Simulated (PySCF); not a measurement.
C$_{3}$H$_{6}$O$_{2}$S: NMR shielding calculation

- system: C$_{3}$H$_{6}$O$_{2}$S, SMILES COC(=S)CO
- method: GIAO PBE0/pcSseg-1 NMR shielding, non-relativistic, gas phase (PySCF 2.14.0)

The geometry comes from this level: GFN2-xTB, NEB image 0 of 0 to 8. It belongs to a series of runs on one base structure; here: NEB image 0 of 0 to 8. Figures and captions count atoms from 1; the log counts them from 0 in places.

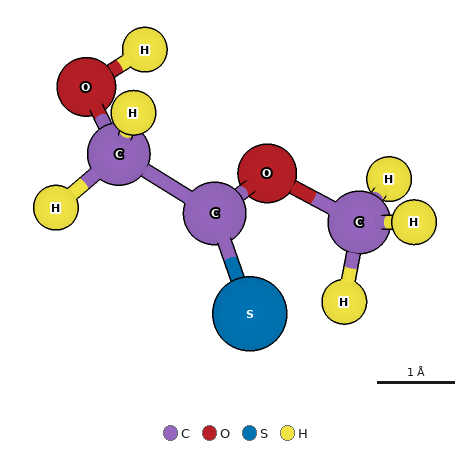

*The structure (ball-and-stick view, seen at a tilt).*

Bond lengths as drawn: C–C 1.51 Å, C–H 1.09 to 1.10 Å, C–O 1.33 to 1.41 Å, C–S 1.63 Å and H–O 0.96 Å.

### Key numbers

```tsv
quantity	value
outcome	converged
total energy	−666.059385 hartree
HOMO	−6.74 eV
LUMO	−1.44 eV
dipole moment	2.71 D
isotropic shielding, C	−45.2 to 127.3 ppm
isotropic shielding, O	75.5 to 308.8 ppm
isotropic shielding, S	118.2 ppm
isotropic shielding, H	26.6 to 30.2 ppm
hardware	1 CPU thread, shared host
wall time	39 s
peak memory	0.69 GiB
```

### Input file
```
{"job": {"kind": "nmr", "xc": "PBE0", "basis": "pcSseg-1", "pop": false}, "charge": 0, "multiplicity": 1}
C      1.755400    -0.800300    -0.337700
O      0.408800    -0.609600     0.052600
C     -0.100100     0.609500    -0.050600
S      0.702900     1.901800    -0.627400
C     -1.545400     0.686400     0.377400
O     -1.983200    -0.396000     1.141800
H      1.979100    -1.848600    -0.156100
H      1.882700    -0.556300    -1.395200
H      2.415700    -0.158200     0.250000
H     -1.694400     1.586400     0.980200
H     -2.150100     0.798900    -0.540200
H     -1.670200    -1.214800     0.738700
```

The first line tells a small driver script what to run in PySCF; the rest is the geometry in Å.

Launch command:
```bash
OMP_NUM_THREADS=1 python <driver script> task.json out
```

### What the program printed
```
coarse grid: 10776 points
cycle   1  E = -665.8925038040  dE =  8.900e-01  |g| = 7.468e-01  |ddm| = 3.084e+00
cycle   2  E = -665.7365025197  dE =  1.560e-01  |g| = 1.166e+00  |ddm| = 1.422e+00
cycle   3  E = -665.9962492990  dE = -2.597e-01  |g| = 1.392e-01  |ddm| = 9.774e-01
cycle   4  E = -665.9995492437  dE = -3.300e-03  |g| = 8.115e-02  |ddm| = 2.127e-01
cycle   5  E = -666.0011169566  dE = -1.568e-03  |g| = 2.020e-02  |ddm| = 9.470e-02
cycle   6  E = -666.0012044729  dE = -8.752e-05  |g| = 5.911e-03  |ddm| = 2.251e-02
cycle   7  E = -666.0012100658  dE = -5.593e-06  |g| = 1.851e-03  |ddm| = 4.710e-03
final grid: 100024 points
cycle   8  E = -666.0593503730  dE = -1.765e-05  |g| = 1.343e-02  |ddm| = 2.372e-02
cycle   9  E = -666.0593015912  dE =  4.878e-05  |g| = 2.052e-02  |ddm| = 2.254e-02
cycle  10  E = -666.0593837431  dE = -8.215e-05  |g| = 1.905e-03  |ddm| = 1.515e-02
cycle  11  E = -666.0593845984  dE = -8.553e-07  |g| = 3.716e-04  |ddm| = 1.863e-03
cycle  12  E = -666.0593846195  dE = -2.110e-08  |g| = 1.862e-04  |ddm| = 4.764e-04
cycle  13  E = -666.0593846282  dE = -8.697e-09  |g| = 3.338e-05  |ddm| = 2.236e-04
cycle  14  E = -666.0593846284  dE = -2.647e-10  |g| = 8.179e-06  |ddm| = 4.118e-05
```

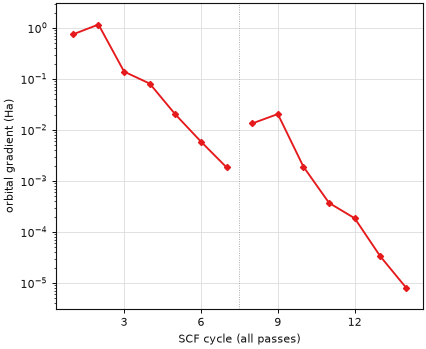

*Convergence of the self-consistent field: orbital gradient against the SCF cycle. The dotted line marks the change from a coarse to the final integration grid.*

The first 7 cycles use a coarse grid, the final grid takes over at cycle 8, and the field converges after 14 cycles in all.

```
converged SCF energy = -666.0593846284

GIAO shielding tensors (ppm)
atom      isotropic    diamagn.    paramagn.     s11        s22        s33       span
  0 C      127.285     244.709    -117.424     97.270    114.944    169.641     72.371
  1 O       75.502     401.198    -325.696   -195.081    128.192    293.394    488.475
  2 C      -45.187     256.943    -302.130   -212.966     -5.085     82.489    295.454
  3 S      118.165    1058.294    -940.129   -368.431    -11.641    734.567   1102.998
  4 C      110.894     243.846    -132.952     90.759     94.628    147.294     56.535
  5 O      308.761     388.814     -80.053    283.713    287.980    354.589     70.877
  6 H       27.387      28.710      -1.323     23.595     26.418     32.147      8.551
  7 H       27.398      28.937      -1.539     23.520     25.433     33.241      9.721
  8 H       27.362      28.849      -1.486     23.472     25.398     33.217      9.745
  9 H       26.632      27.847      -1.215     21.728     27.688     30.478      8.750
 10 H       26.665      28.075      -1.411     21.927     27.895     30.171      8.245
 11 H       30.241      33.218      -2.977     20.454     29.152     41.117     20.663
```

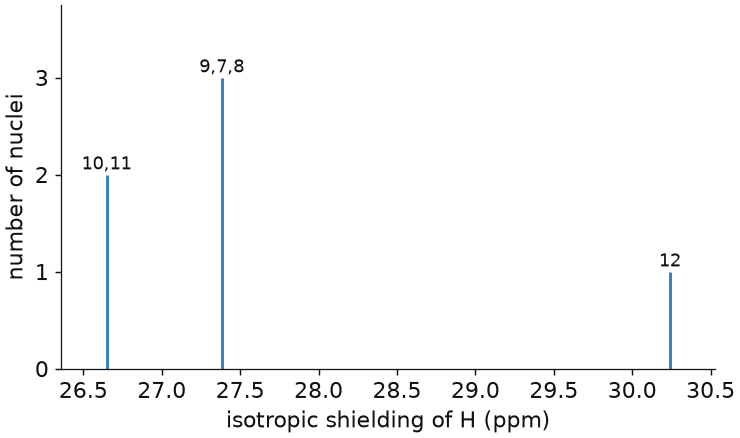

*Isotropic shieldings of the hydrogen nuclei in this fixed geometry, labelled by atom number; shielding grows to the right, so chemical shift grows to the left.*

The least shielded is H10 (26.6 ppm), the most shielded H12 (30.2 ppm).

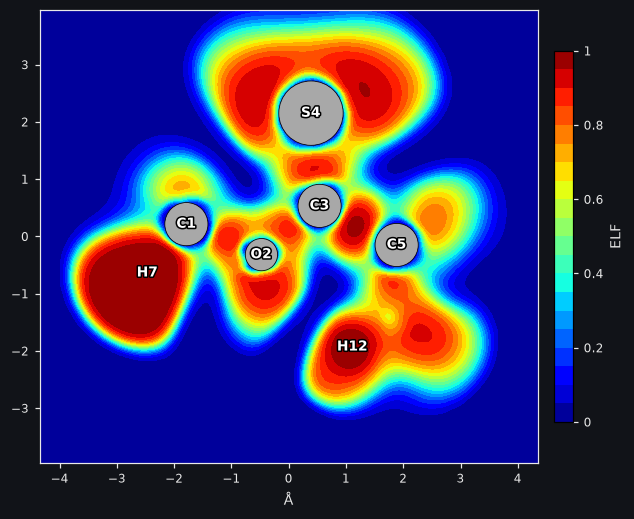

*ELF on the plane of atoms O2, C3 and C5. Grey discs, where drawn, cover atomic cores.*

The section cuts through C, O, S and H sites. C–O (1.41 Å): the ELF peaks at about 0.90 between the atoms, which marks a polar covalent bond. C–H (1.09 Å): the ELF climbs to about 1 towards the hydrogen, as it does in any bond to H (a covalent bond by its length).

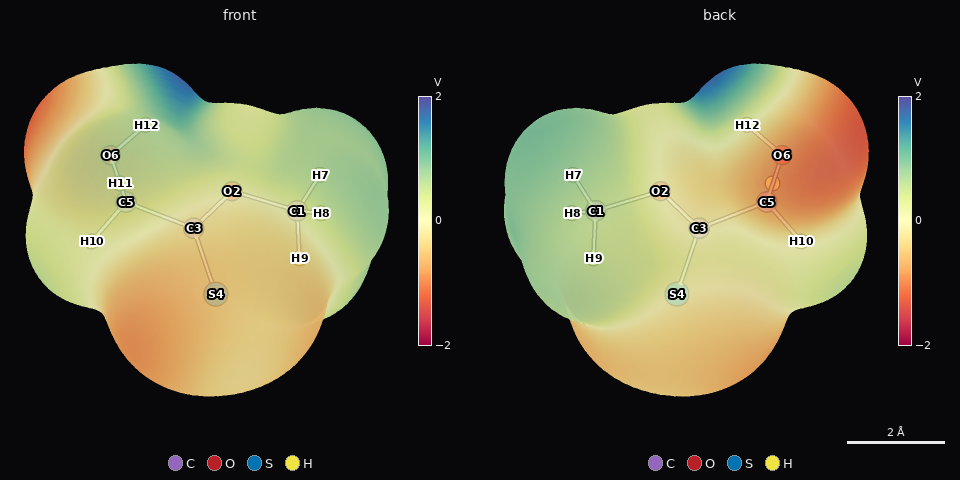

*The molecular electrostatic potential painted on the density surface at 0.001 e/bohr³, seen at a tilt and from behind; the colour scale runs from red (negative) to blue (positive).*

A positive charge is drawn to the negative regions and a negative charge to the positive ones. Its dipole moment is 2.71 D.

Hardware used: one thread of Intel Xeon at 2.5 GHz. The machine was shared with other jobs.
